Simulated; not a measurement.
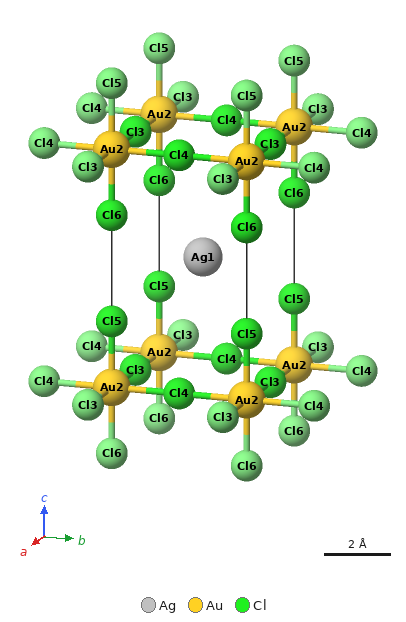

Fig. 1: The structure as given in the input (ball-and-stick view of the cell of the calculation, seen slightly off an axis; neighbours outside the cell are drawn fainter; atoms are numbered from 1 in the order of the input). An atom can appear more than once, as a periodic image.

AgAuCl₄: single-point calculation

The run: single-point calculation of AgAuCl₄ (P4/mmm, 6 atoms in the cell). Method and program: DFT PBEsol, scalar-relativistic, plane waves, PAW, spin-polarised.

The structure was made by swapping elements on the sites of another compound; it need not be a known phase. It belongs to a series of runs on one base structure; here: RbAlF4 type (P4/mmm, No. 123). Figures and captions count atoms from 1; the log counts them from 0 in places.

## Input
```yaml
crystal:
  lattice:
    - [4.3662230547, 0.0, 0.0]
    - [0.0, 4.3662230547, 0.0]
    - [0.0, 0.0, 7.5257856025]
  atoms:
    - { symbol: Ag, position: [0.5, 0.5, 0.5], spin: 1.0 }
    - { symbol: Au, position: [0.0, 0.0, 0.0], spin: 1.0 }
    - { symbol: Cl, position: [0.5, 0.0, 0.0] }
    - { symbol: Cl, position: [0.0, 0.5, 0.0] }
    - { symbol: Cl, position: [0.0, 0.0, 0.277] }
    - { symbol: Cl, position: [0.0, 0.0, 0.723] }
basis:
  ecutwfc: 420
kpoints:
  mp_grid: { grid: [4, 4, 4] }
hamiltonian:
  xc: pbesol
scf:
  occupations: { method: gaussian, width: 0.1 }
  lower_state_search: "off"
output:
  forces: true
  stress: true
  eigenvalues: true
  populations: true
magnetization:
  spin_polarized: true
```

Run on 1 thread of Arm Neoverse V1, 24 GiB of memory available, shared host.

Launched with:
```bash
dft run input.yaml --threads 1 --pin off --max-ram 2560MiB --backend cpu --events-out ev --progress --plain --runs-dir out
```

## What the program printed
```
Engine: dft, aarch64-unknown-linux-gnu
Pseudopotentials: kind: paw
Pseudopotential: Ag, paw, valence charge 19, recommended cutoff 420 eV (normal), Ag.paw
Pseudopotential: Au, paw, valence charge 19, recommended cutoff 420 eV (normal), Au.paw
Pseudopotential: Cl, paw, valence charge 7, recommended cutoff 420 eV (normal), Cl.paw
Functional definition: PBEsol
  exchange = pbesol_x
  correlation = pbesol_c
Crystal: 6 atoms, lattice volume = 143.471 Å³
Basis set: ecut = 420 eV, 2801 PW (Γ), exchange–correlation on 60×60×108 points (8 copies of the dense FFT grid, shifted against one another)
Bands: 41, of which v1, the nominal top of the filled ones, is band 33 counted from 1 (32 counted from 0)
Symmetry: 16 space group operations
Space group: P4/mmm (ITA 123), of the structure as read, at distance tolerance 5.2e-5 Å
Magnetic group: BNS 123.339 (UNI 999), of the structure as read, at distance tolerance 5.2e-5 Å
k-points: 18 of 64
Non-local potential: Ag, projectors of the file, l = 0: 3, l = 1: 2, l = 2: 2, l = 3: 1
Non-local potential: Au, projectors of the file, l = 0: 3, l = 1: 2, l = 2: 2, l = 3: 1
Non-local potential: Cl, projectors of the file, l = 0: 2, l = 1: 2, l = 2: 2
PAW form: soft (Blöchl's): semilocal exchange-correlation on the pseudo side does not see the compensation charge
PAW frozen core: Ag, regenerated for the run's functional, and the local potential with it (the file was generated under x = pbe(κ = 0.804, μ = 0.2195149727645171), c = pbe(β = 0.06672455060314922))
PAW frozen core: Au, regenerated for the run's functional, and the local potential with it (the file was generated under x = pbe(κ = 0.804, μ = 0.2195149727645171), c = pbe(β = 0.06672455060314922))
PAW frozen core: Cl, regenerated for the run's functional, and the local potential with it (the file was generated under x = pbe(κ = 0.804, μ = 0.2195149727645171), c = pbe(β = 0.06672455060314922))
PAW one-centre angular grid: Ag, 590 points (default); XC on 64 Gauss nodes
PAW one-centre angular grid: Au, 590 points (default); XC on 64 Gauss nodes
PAW one-centre angular grid: Cl, 110 points (default); XC on 64 Gauss nodes
Initial density: superposition of atomic densities (chi_scale 0.1, normalization cell, long waves kept (reshape's long-wave potential 0.74 eV rms))
Starting moments: Σ|m| = 2 μB on 2 of 6 sites
Initial wavefunctions: pseudopotential atomic-orbital guess
Functional: x = pbesol(κ = 0.804, μ = 0.12345679012345678), c = pbesol(β = 0.046)
SCF iter   1: F=—  HF=-24785.930055 eV  |F-HF|=—  |Δ(HF+E_count)|=         —  Δρ=8.54e-2 (↑8.54e-2 ↓8.54e-2)  dr2=1.13e2  dr2_m=9.45e-1  M=0.735 μB ∫|m|=0.794 μB  β_m=0.30  ethr=3.10e-3  ⟨swp⟩=7.1  Hψ=5859  notcnv=0  defer=1
preconditioner: auto → Kerker (q_TF=auto, 2.397 Å⁻¹)  [metal: Δε(μ)=0.071 eV  Ē_g=11.325 eV  σ=0.100 eV  W_gap=0.37  n_scr=36 (ndim 8)  ℏωp=21.9 eV  f_vac=0.112  D(μ)=3.06/eV (n_scr^D=16)]
spin=Collinear: Kerker preconditioning applied to the charge; magnetization (m = ρ↑ − ρ↓) channel mixes plain (no charge-response kernel on spin).
SCF iter   2: F=—  HF=-24773.623823 eV  |F-HF|=—  |Δ(HF+E_count)|=    1.23e1  Δρ=4.40e-2 (↑4.40e-2 ↓4.07e-2)  dr2=3.73e1  dr2_m=5.74e-1  M=0.550 μB ∫|m|=0.580 μB  β_m=0.30  ethr=3.10e-3  ⟨swp⟩=3.3  Hψ=3595  notcnv=0  defer=88
SCF iter   3: F=—  HF=-24769.290797 eV  |F-HF|=—  |Δ(HF+E_count)|=    4.33e0  Δρ=2.81e-2 (↑2.13e-2 ↓2.81e-2)  dr2=5.50e0  dr2_m=4.28e-1  M=0.069 μB ∫|m|=0.138 μB  β_m=0.30  ethr=3.10e-3  ⟨swp⟩=3.4  Hψ=3275  notcnv=0  defer=88
SCF iter   4: F=—  HF=-24768.491744 eV  |F-HF|=—  |Δ(HF+E_count)|=   7.99e-1  Δρ=1.64e-2 (↑1.38e-2 ↓1.64e-2)  dr2=6.61e-1  dr2_m=1.93e-1  M=0.213 μB ∫|m|=0.214 μB  β_m=0.30  ethr=3.10e-3  ⟨swp⟩=2.8  Hψ=3198  notcnv=0  defer=89
SCF iter   5: F=—  HF=-24768.408536 eV  |F-HF|=—  |Δ(HF+E_count)|=   8.32e-2  Δρ=1.04e-2 (↑1.04e-2 ↓9.27e-3)  dr2=2.36e-1  dr2_m=1.03e-1  M=0.178 μB ∫|m|=0.179 μB  β_m=0.30  ethr=1.00e-3  ⟨swp⟩=2.0  Hψ=3149  notcnv=0  defer=89
SCF iter   6: F=—  HF=-24768.392881 eV  |F-HF|=—  |Δ(HF+E_count)|=   1.57e-2  Δρ=7.91e-3 (↑7.91e-3 ↓7.12e-3)  dr2=7.40e-2  dr2_m=5.96e-2  M=0.114 μB ∫|m|=0.115 μB  β_m=0.30  ethr=3.58e-4  ⟨swp⟩=3.2  Hψ=2458  notcnv=0  defer=89
Mixer restart at iter 6: flushing history
spin-set hold released at iteration 6 (site moments contracting): the magnetisation degrees of freedom join the quasi-Newton model from the next iteration; the mixer history was flushed
SCF iter   7: F=—  HF=-24768.395473 eV  |F-HF|=—  |Δ(HF+E_count)|=   2.59e-3  Δρ=5.75e-3 (↑5.75e-3 ↓5.17e-3)  dr2=4.68e-2  dr2_m=3.14e-2  M=0.102 μB ∫|m|=0.102 μB  β_m=0.65  ethr=1.12e-4  ⟨swp⟩=1.2  Hψ=1770  notcnv=0  defer=89
SCF iter   8: F=—  HF=-24768.402811 eV  |F-HF|=—  |Δ(HF+E_count)|=   7.34e-3  Δρ=9.44e-4 (↑9.44e-4 ↓8.15e-4)  dr2=2.18e-2  dr2_m=3.59e-4  M=0.043 μB ∫|m|=0.043 μB  β_m=0.82  ethr=7.09e-5  ⟨swp⟩=2.1  Hψ=2521  notcnv=0  defer=89
SCF iter   9: F=—  HF=-24768.402456 eV  |F-HF|=—  |Δ(HF+E_count)|=   3.54e-4  Δρ=4.70e-4 (↑4.70e-4 ↓4.11e-4)  dr2=2.83e-3  dr2_m=1.75e-5  M=-0.001 μB ∫|m|=0.003 μB  β_m=0.91  ethr=3.30e-5  ⟨swp⟩=1.4  Hψ=1411  notcnv=0  defer=89
SCF iter  10: F=—  HF=-24768.402393 eV  |F-HF|=—  |Δ(HF+E_count)|=   6.28e-5  Δρ=3.63e-4 (↑2.42e-4 ↓3.63e-4)  dr2=1.73e-3  dr2_m=1.18e-5  M=-0.006 μB ∫|m|=0.006 μB  β_m=0.85  ethr=4.29e-6  ⟨swp⟩=2.1  Hψ=2340  notcnv=0  defer=87
SCF iter  11: F=—  HF=-24768.402288 eV  |F-HF|=—  |Δ(HF+E_count)|=   1.05e-4  Δρ=2.04e-4 (↑2.04e-4 ↓1.20e-4)  dr2=9.98e-5  dr2_m=2.56e-5  M=-0.009 μB ∫|m|=0.009 μB  β_m=0.92  ethr=2.62e-6  ⟨swp⟩=2.6  Hψ=2436  notcnv=0  defer=84
SCF iter  12: F=—  HF=-24768.402297 eV  |F-HF|=—  |Δ(HF+E_count)|=   8.48e-6  Δρ=6.30e-5 (↑6.30e-5 ↓4.37e-5)  dr2=1.75e-5  dr2_m=2.13e-6  M=-0.003 μB ∫|m|=0.003 μB  β_m=0.96  ethr=1.51e-7  ⟨swp⟩=2.0  Hψ=2266  notcnv=0  defer=86
SCF iter  13: F=—  HF=-24768.402315 eV  |F-HF|=—  |Δ(HF+E_count)|=   1.82e-5  Δρ=1.50e-5 (↑1.12e-5 ↓1.50e-5)  dr2=2.37e-6  dr2_m=6.60e-8  M=0.000 μB ∫|m|=0.000 μB  β_m=0.98  ethr=2.66e-8  ⟨swp⟩=2.0  Hψ=2155  notcnv=0  defer=86
SCF iter  14: F=—  HF=-24768.402316 eV  |F-HF|=—  |Δ(HF+E_count)|=   1.31e-6  Δρ=6.46e-6 (↑4.21e-6 ↓6.46e-6)  dr2=3.13e-7  dr2_m=1.60e-8  M=0.000 μB ∫|m|=0.000 μB  β_m=0.99  ethr=3.59e-9  ⟨swp⟩=2.0  Hψ=1829  notcnv=0  defer=86
iter 15 did not close the SCF: its close was put off for a magnetic moment that had not settled (scf_convergence_deferred on its scf_iter line)
SCF iter  15: F=-24768.402316 eV  HF=-24768.402316 eV  |F-HF|=5.46e-9  |Δ(HF+E_count)|=   2.48e-7  Δρ=2.16e-6 (↑2.16e-6 ↓2.09e-6)  dr2=1.98e-8  dr2_m=1.03e-9  M=0.000 μB ∫|m|=0.000 μB  β_m=0.92  ethr=1.52e-10  ⟨swp⟩=14.1  Hψ=7911  notcnv=0
iter 16 did not close the SCF: its close was put off for a magnetic moment that had not settled (scf_convergence_deferred on its scf_iter line)
SCF iter  16: F=-24768.402316 eV  HF=-24768.402316 eV  |F-HF|=4.51e-10  |Δ(HF+E_count)|=   4.38e-9  Δρ=8.61e-7 (↑8.61e-7 ↓7.38e-7)  dr2=3.00e-9  dr2_m=2.82e-10  M=0.000 μB ∫|m|=0.000 μB  β_m=0.93  ethr=3.00e-11  ⟨swp⟩=1.8  Hψ=4506  notcnv=0
SCF iter  17: F=-24768.402316 eV  HF=-24768.402316 eV  |F-HF|=1.64e-10  |Δ(HF+E_count)|=   1.67e-9  Δρ=2.11e-7 (↑1.85e-7 ↓2.11e-7)  dr2=3.36e-10  dr2_m=1.10e-11  M=0.000 μB ∫|m|=0.000 μB  ethr=4.54e-12  ⟨swp⟩=1.0  Hψ=4001  notcnv=0
WARN: the starting moments were not kept: the SCF closed with an absolute magnetisation of 1.4e-5 μB, where they sum to 2 μB in size (2 sites). That is at most 0.1 of that sum. Measured as dr2_m measures the in/out step, that magnetisation stands 9.8e-12 eV from none, at or under the dr2_threshold of 1.0e-7 eV: it is no larger than a step whose dr2_m would equal this threshold. The system may hold no moment; this SCF shows only that its start led to no more than that. To try another start: raise the starting moments (crystal.atoms[].spin, magnetization.per_species, magnetization.initial_magnetization, or on a non-collinear deck that types none of these the spinor_matrix: blocks that start its atoms; where the total moment is fixed, keep their sum and leave initial_magnetization as it is; typed ones take the place of any that the run laid by itself, positive ones on a crystal's lanthanoids without a Hubbard term where scf.initial_density.shell_occupations: [] is typed) or, if the notice of its spin-set hold's release reads "site moments contracting" or "site moments show no strong build", lengthen the hold (scf.mixing.spin_hold: { on: { confirm: 4 } }). Each may lead to a state that holds a moment. A second SCF, from the converged charge density, with the starting moments and any scf.initial_density.shell_occupations laid on it anew, would have followed, and was not run: the deck does not ask for one (magnetization.retry_lost_moments is false, the default). To let it run, set magnetization.retry_lost_moments: true and run the deck again, where that key's refused combinations let it; where memory then withholds it, that run's warning says so.
SCF 1 converged in 17 iterations: F = -24768.402316 eV  dr2 = 3.36e-10
  greatest PAW one-centre occupation: 1.001 electrons in one spin orbital (limit 2), on the Au atom at site 1 (counted from 0), in its partial waves of l = 0
```

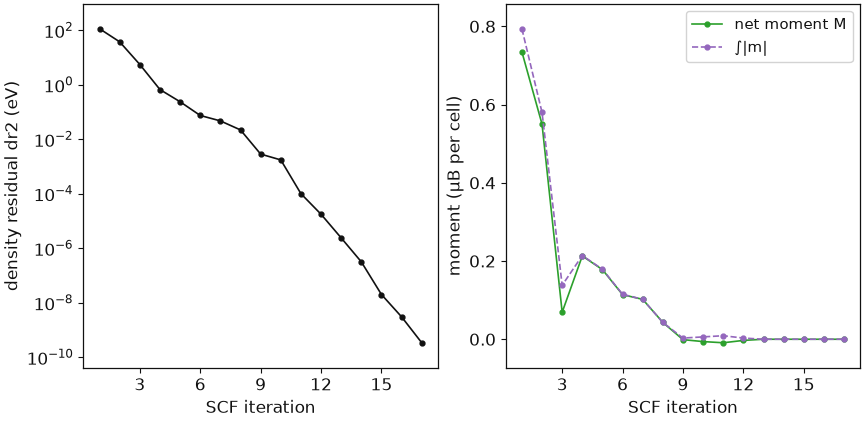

Fig. 2: Convergence of the self-consistent field: density residual dr2 and magnetic moment against the SCF iteration. The residual falls at every step. The net moment goes from 0.7 to 0.0 μB per cell, and ∫|m| falls to zero.

```
SCF converged after 17 iterations
Magnetization: 0.0000 μB (33.0000 up, 33.0000 down)
Absolute magnetization: 0.0000 μB (∫|ρ↑−ρ↓|, with the PAW one-centre terms)
Spin contamination: 0.0000 ħ² per cell (⟨S²⟩ above its minimum at these occupations)
Per-site moments (μB) at R_I (Å): [(3.7524454235284782e-6, 1.4495414095054875), (1.3558781474607978e-6, 0.8599150774056562), (6.011218880658968e-7, 0.9005335050318749), (6.011218878620198e-7, 0.9005335050318749), (1.7240238484835323e-7, 0.8599150774056563), (1.7240238476206803e-7, 0.8599150774056562)]
Free energy (F): -24768.402316 eV
Harris-Foulkes:  -24768.402316 eV  (|F-HF|=1.64e-10)
Internal energy: -24768.385038 eV  (E = F + TS)
E sigma→0 (E₀):  -24768.393677 eV
Entropy (-TS):   -0.017279 eV (-2.880 meV/atom)
Fermi energy:    6.772658 eV
--- Per-component energies (eV) ---
  E_band       = -961.649813
  E_kinetic    = 1799.263673
  E_local      = -8304.666065  (includes V_loc(G=0)·N_el)
  E_nonlocal   = 282.437932
  E_hartree    = 3514.836667
  E_xc         = -837.666355
  E_vxc        = -998.905910  (∫ρ·V_xc dr)
  E_paw        = -15971.602516  (= ΣΔE_a)
  E_vpaw       = -769.454666  (= ΣTr[D̂ρ^β])
  E_aug_tail   = 0.002120  (compensation charges beyond the density's cutoff)
  E_ewald      = -5251.936441
  E_core_change = 0.945947  (= ΣΔE_core)
  E_smearing   = -0.017279  (= −TS)
  E_closure    = 0.000000  (closes the sum)
  Σ components = -24768.402316   (vs F -24768.402316, Δ=0.00e0)
--- Forces (eV/Å), atoms counted from 1 ---
  atom   1  Ag    -0.00000000     0.00000000     0.00000000
  atom   2  Au     0.00000000     0.00000000     0.00000000
  atom   3  Cl     0.00000000    -0.00000000     0.00000000
  atom   4  Cl     0.00000000     0.00000000     0.00000000
  atom   5  Cl     0.00000000     0.00000000     6.57288722
  atom   6  Cl     0.00000000     0.00000000    -6.57288722
  max |Σ_I F_I| component: 8.88e-16 eV/Å
--- Stress (GPa, compression-positive) ---
       23.066141       0.000000       0.000000
        0.000000      23.066141       0.000000
        0.000000       0.000000      26.954539
  P = ⅓ Tr σ = 24.3623 GPa (243.623 kbar)
--- Band table (eV; the first three rows and the last of 36) ---
  k-point 0 ↑: bands = ["-101.4004", "-84.1906", "-53.1210", "-52.7682", "-52.7682", "-47.7532", "-47.7532", "-47.7508", "-11.2008", "-9.7377", "-9.7305", "-9.1188", "-1.9902", "-0.9306", "-0.9306", "-0.0432", "0.0537", "0.0537", "1.4619", "2.0114", "3.1665", "3.2431", "3.2431", "3.2447", "3.3346", "3.5567", "3.6325", "3.6325", "3.8509", "4.0496", "4.0496", "4.4243", "4.7100", "4.7100", "6.6355", "10.4779", "11.2359", "13.4504", "13.5196", "13.5901", "13.5901"]
  k-point 1 ↑: bands = ["-101.4004", "-84.1906", "-53.1210", "-52.7682", "-52.7682", "-47.7532", "-47.7532", "-47.7508", "-11.1917", "-9.7305", "-9.7055", "-9.1848", "-1.7596", "-0.9342", "-0.9342", "-0.0432", "0.0564", "0.0564", "1.1514", "2.0115", "3.1521", "3.2026", "3.2026", "3.2417", "3.3345", "3.4441", "3.5721", "3.7647", "3.7647", "4.0708", "4.0708", "4.5735", "4.5735", "4.7968", "6.8036", "10.3463", "11.5845", "13.7118", "13.7332", "13.7332", "13.7424"]
  k-point 2 ↑: bands = ["-101.4004", "-84.1906", "-53.1210", "-52.7682", "-52.7682", "-47.7532", "-47.7532", "-47.7508", "-11.1824", "-9.7305", "-9.6632", "-9.2606", "-1.4719", "-0.9378", "-0.9378", "-0.0432", "0.0591", "0.0591", "0.7716", "2.0117", "3.1387", "3.1475", "3.1739", "3.1739", "3.3344", "3.3393", "3.5865", "3.8961", "3.8961", "4.1843", "4.1843", "4.3341", "4.3341", "4.9714", "6.9894", "10.0329", "12.5160", "13.8851", "13.8851", "13.8997", "14.3711"]
  k-point 17 ↓: bands = ["-101.4003", "-84.1906", "-53.1209", "-52.7697", "-52.7697", "-47.7534", "-47.7534", "-47.7508", "-10.0765", "-9.3435", "-9.3435", "-9.1599", "-3.8714", "-3.5187", "-1.6530", "-1.6530", "-1.6142", "-1.2522", "1.4237", "2.6357", "2.6357", "3.3400", "3.4086", "3.4563", "3.7494", "3.7494", "3.8089", "3.8089", "4.2213", "4.8945", "4.8945", "5.3186", "7.4637", "9.1785", "10.1879", "11.2872", "11.2872", "11.6769", "13.2348", "13.8093", "13.8093"]
--- Löwdin populations: 6 sites ---
  site symbol       q [e]    m [muB]
     0     Ag     18.5016     0.0000
     1     Au     17.7363     0.0000
     2     Cl      7.3345     0.0000
     3     Cl      7.3345     0.0000
     4     Cl      7.3320     0.0000
     5     Cl      7.3320     0.0000
  spilling = 0.006503 (of n_electrons = 66.000000)
```

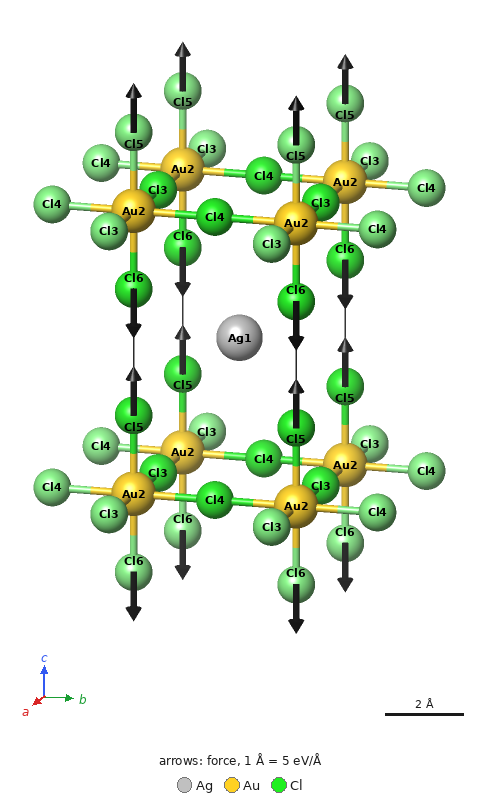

Fig. 3: Forces on the atoms as black arrows (ball-and-stick view of the cell of the calculation, seen slightly off an axis; neighbours outside the cell are drawn fainter; atoms are numbered from 1 in the order of the input). The largest act on Cl5, Cl6 (6.57 eV/Å). The geometry is not a stationary point of this energy.

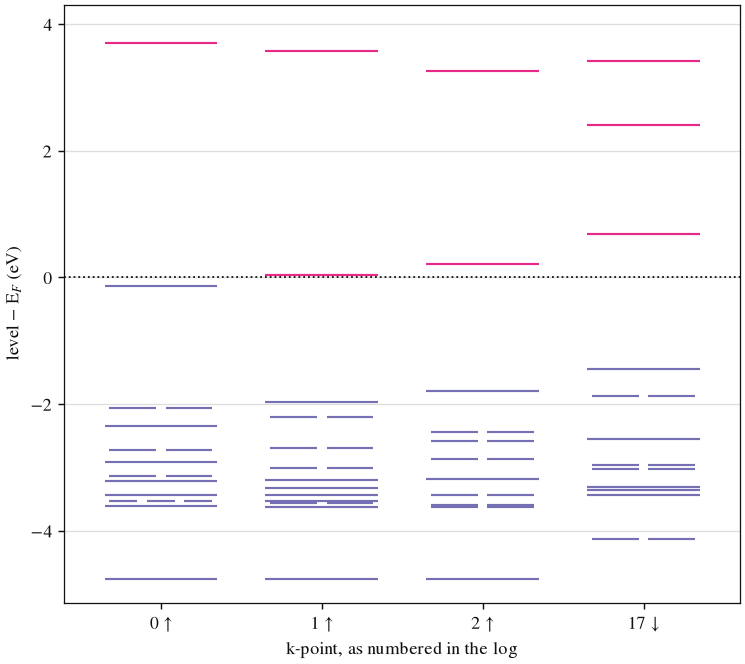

Fig. 4: Kohn–Sham levels near the Fermi level (dotted) at the few k-points that the log prints; levels within 0.02 eV of each other stand side by side. The system is metallic on the full mesh.

## Results in brief

- outcome: converged
- space group (tolerance 0.01 Å): P4/mmm (123)
- electrons treated: 66
- free energy: −24768.4023 eV
- Fermi energy: 6.773 eV
- gap on the k-point mesh: none (metallic)
- net moment of the cell: 0.00 μB
- integrated absolute moment: 0.00 μB
- pressure: 24.36 GPa
- largest force (length of the vector): 6.573 eV/Å
- wall time: 29 s
- peak memory: 0.48 GiB

## Remarks

Warnings of the run: some starting moments were not kept. Spin–orbit coupling is left out, which matters for Au. The cell is under a pressure of 24 GPa at this level, so it is not at its equilibrium volume.
